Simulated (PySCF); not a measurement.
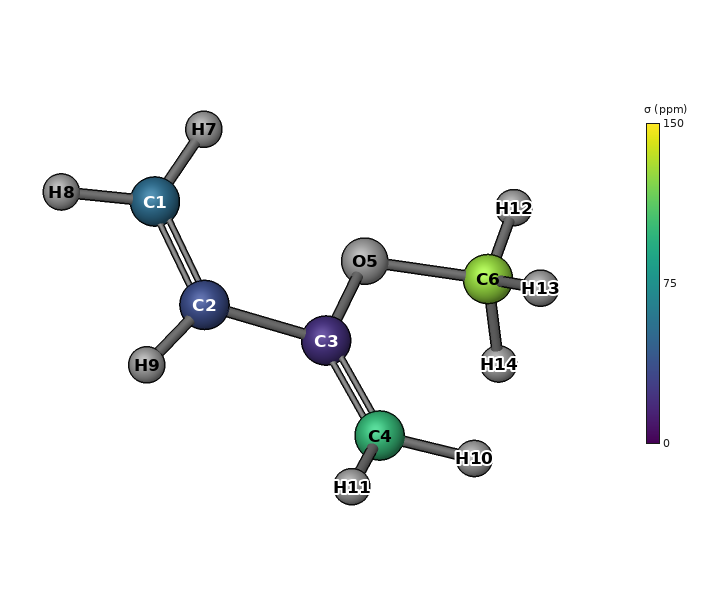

Atoms are coloured by their isotropic NMR shieldings (C only, the others grey). Geometry: a distorted geometry made from a computed GFN2-xTB structure, not a minimum. Level of theory: GIAO PBE0/pcSseg-1 NMR shielding, non-relativistic, gas phase (PySCF 2.14.0).

List the isotropic NMR shieldings of the C atoms.

```tsv
atom	σ (ppm)
C1	53.0
C2	35.6
C3	21.3
C4	100.4
C6	126.4
```

Run time: the PBE0/pcSseg-1 NMR shielding run behind this (14 atoms in its input) needed 13 s of wall time on one thread (processor not recorded).
